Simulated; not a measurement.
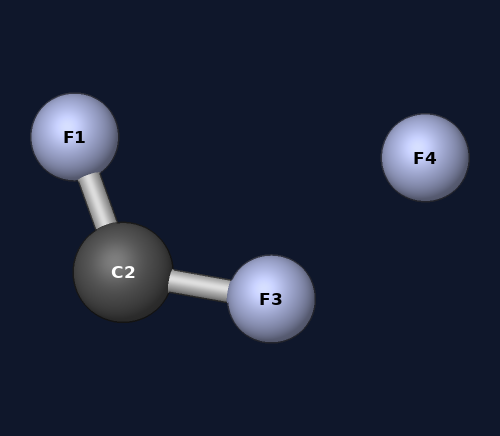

The questions are on Mulliken charges. Charge +1, singlet. The computed structure is the end point of a PBE0-D4/def2-TZVP optimisation. No frequency run is at hand to confirm it as a minimum. Level of theory: RKS PBE0-D4/def2-TZVP.

Which atom carries the highest charge (most positive or least negative)?

Answer. C2 (0.59 e).

And the lowest?

Answer. F4 (0.00 e).

List the Mulliken charges.

| atom | value (e) |
| --- | --- |
| F1 | 0.18 |
| C2 | 0.59 |
| F3 | 0.22 |
| F4 | 0.00 |

Mulliken values depend strongly on the basis set and can even reverse the polarity of a bond.

Cost: the PBE0-D4/def2-TZVP run behind this (4 atoms in its input) took 10 s of wall time on 2 threads of Arm Neoverse V1. The host was shared, so the time is rough. The program was a development build.
